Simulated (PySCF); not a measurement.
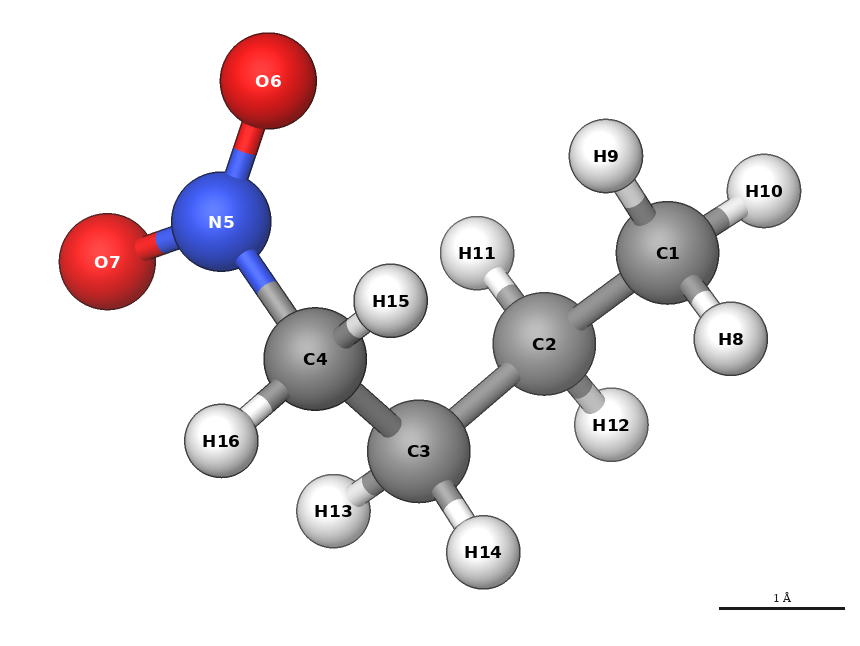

The atoms are numbered. The geometry was computed by an optimisation with PBE0-D3(BJ)/def2-SVP. No frequency run is at hand to confirm it as a minimum.

### How are the neighbours of atom 3 arranged?

C3 has 4 neighbours (C2 at 1.53, C4 at 1.52, H13 at 1.10, H14 at 1.10 Å); the arrangement is tetrahedral.

### How are the neighbours of atom 1 arranged?

C1 has 4 neighbours (C2 at 1.52, H8 at 1.10, H9 at 1.10, H10 at 1.10 Å); the arrangement is tetrahedral.

### How are the neighbours of atom 2 arranged?

C2 has 4 neighbours (C1 at 1.52, C3 at 1.53, H11 at 1.10, H12 at 1.10 Å); the arrangement is tetrahedral.

### How are the neighbours of atom 4 arranged?

C4 has 4 neighbours (C3 at 1.52, N5 at 1.49, H15 at 1.10, H16 at 1.10 Å); the arrangement is tetrahedral.

### What is the dihedral angle C3–C4–N5–O6?

107° in size, that is anticlinal.

Run time: the PBE0-D3(BJ)/def2-SVP geometry optimisation behind this (16 atoms in its input) took 57 s of wall time on one thread of Arm Neoverse V1, with a peak memory of 0.63 GiB. The host was shared with other jobs, which can slow a run.
